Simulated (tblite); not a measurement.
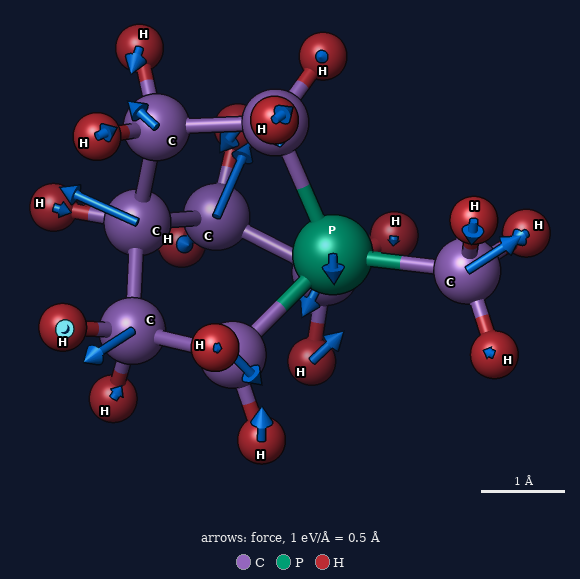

Starting geometry of C8H16P (charge +1) with the computed forces as blue arrows. Style: ball-and-stick. Shown at a tilt.

Method: GFN2-xTB geometry optimisation, gas phase in tblite. 

Q: Is this structure relaxed? If not, where do the atoms go?

A: It isn't relaxed: the largest force vector, on a C atom, is 2.25 eV/Å. The final displacements have little in common with the starting forces (cosine between the two patterns 0.20). After 81 geometry steps the energy has fallen by 54.1 kJ/mol. The atom that moves furthest after the best rigid fit is an H atom (0.72 Å). Largest moves by element: H 0.72 Å, C 0.11 Å, P 0.03 Å. Some distances before and after: C–P 2.609 → 2.712 Å, C–C 1.502 → 1.538 Å, C–H 1.126 → 1.093 Å, C–P 1.836 → 1.808 Å. Bond angles that change, for instance: C–C–H 104.8° → 111.8°, P–C–H 116.2° → 109.5°, H–C–H 114.0° → 107.9°. Among other motions, torsion angles change about C–P by about 30°. Cost: 0.75 s on 1 thread of Arm Neoverse V1 (shared host).
